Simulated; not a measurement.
# A thicker film of Na2S (111) from two thinner ones

In a field along its normal an insulating film takes a dipole p. Written as a length, p/(ε₀AE), it should grow by 1 − 1/ε for each ångström added.

**Method.** Plane waves with PAW datasets (the program's set soft_2), PBE; antifluorite films relaxed at a bulk in-plane lattice constant near the measured one, then held in weak fields of both signs with a dipole correction (A is the cell's area, E the outer field).

```tsv
run	distance between the outer atoms (Å)	p/(ε₀AE) (Å)
2 units	5.524	6.188
3 units	9.329	8.907
5 units	16.935	?
```

**Question.** What value belongs in the row marked “?”, and how far can the other rows tell?

Two rows fix a line: slope = (8.907 − 6.188) / (9.329 − 5.524) = 0.7146, intercept 2.2405. That slope means ε = 1/(1 − 0.7146) = 3.50. At 16.935 it gives 0.7146 × 16.935 + 2.2405 = 14.342 Å, beyond the rows fitted. Rounding of the rows alone allows about ±0.004 Å there; two rows can't show whether the line holds.

The run itself gives 14.335 Å: a miss of −0.007 Å, or 0.0 % of the value. The length is met to within 1 %, though ε is more sensitive than the length: the two thickest films give ε = 3.49.

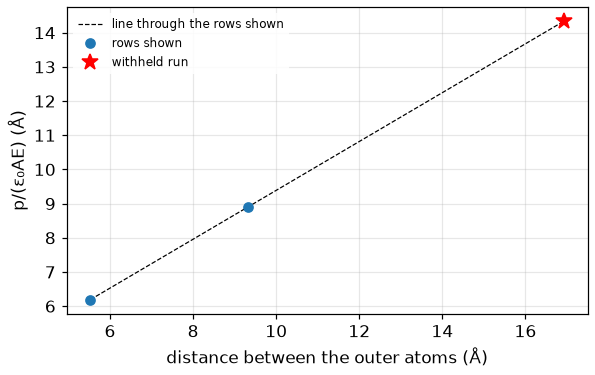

The fit and the withheld run.

Caveats: This is the electronic response alone. A unit is one step of the cut along the normal (a plane, a pair of planes or a cell), and the layers relax along it, away from their bulk spacing where the functional's lattice constant differs from the one held.

Wall times in the study that this comes from, which may hold more runs than are used here (Na2S), all on 8 threads of Arm Neoverse N1, shared host:

| run | level | atoms | k-mesh | cutoff | runs | wall time |
| --- | --- | --- | --- | --- | --- | --- |
| relaxation of atoms | PBE | 6 | 6×6×1 | 420 eV | 3 | 5.2 to 10 s each |
| SCF | PBE | 6 | 6×6×1 | 420 eV | 2 | 2.7 s each |
| relaxation of atoms | PBE | 9 | 6×6×1 | 420 eV | 3 | 9 to 18 s each |
| SCF | PBE | 9 | 6×6×1 | 420 eV | 2 | 4.8 s each |
| relaxation of atoms and DOS | PBE | 15 | 6×6×1 | 420 eV | 1 | 45 s |
| SCF | PBE | 15 | 6×6×1 | 420 eV | 2 | 12 s each |
| relaxation of atoms | PBE | 15 | 6×6×1 | 420 eV | 2 | 21 s each |
| SCF and bands | PBE | 3 | 8×8×8 | 420 eV | 1 | 1.3 s |
| align-bands (post-processing) | PBE | 15 | – | – | 2 | 0.09 to 0.11 s each |
| SCF | HSE06 | 3 | 6×6×6 | 420 eV | 1 | 6 s |

[Logs are printed without paths, hosts, clocks, repeated set-up lines and the standing remarks that a program may print on its own settings, such as how far it seeks lower states.]
